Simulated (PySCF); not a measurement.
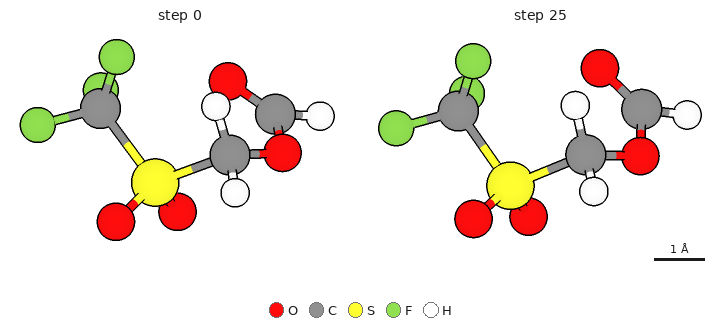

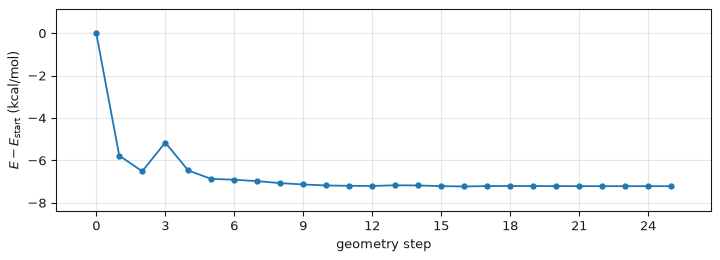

First and last geometry of a relaxation of C₃H₃F₃O₄S, with the history of the run. Style: ball-and-stick. Shown from a free direction.

The start comes from GFN2-xTB. Its atoms were then displaced at random by about 0.01 Å.

All numbers below come from PBE0-D3(BJ)/def2-SVP geometry optimisation, gas phase (PySCF). 

**What do the curves and the structures tell?**

It converged. An O atom moves most after the best rigid fit: 0.37 Å. Largest moves by element: O 0.37 Å, C 0.16 Å, F 0.15 Å, H 0.15 Å, S 0.13 Å. Among the contacts that change: C–O 1.342 → 1.391 Å, C–S 1.876 → 1.834 Å, C–F 1.343 → 1.318 Å, O–S 1.431 → 1.455 Å. Bond angles that change, for instance: O–S–O 118.5° → 123.9°, O–C–H 112.6° → 108.1°, S–C–F 114.7° → 110.7°. The energy falls by 7.21 kcal/mol in 25 geometry steps. The run took 3.4 min on 1 thread of AMD EPYC 9R45 96-Core Processor (shared host).

```csv
step,"E − E(0), kcal/mol"
0,0.00
1,-5.77
2,-6.51
3,-5.15
4,-6.47
5,-6.87
6,-6.91
7,-6.98
8,-7.07
9,-7.13
10,-7.18
11,-7.19
12,-7.20
13,-7.17
14,-7.18
15,-7.21
16,-7.23
17,-7.21
18,-7.20
19,-7.21
20,-7.21
21,-7.21
22,-7.21
23,-7.21
24,-7.21
25,-7.21
```
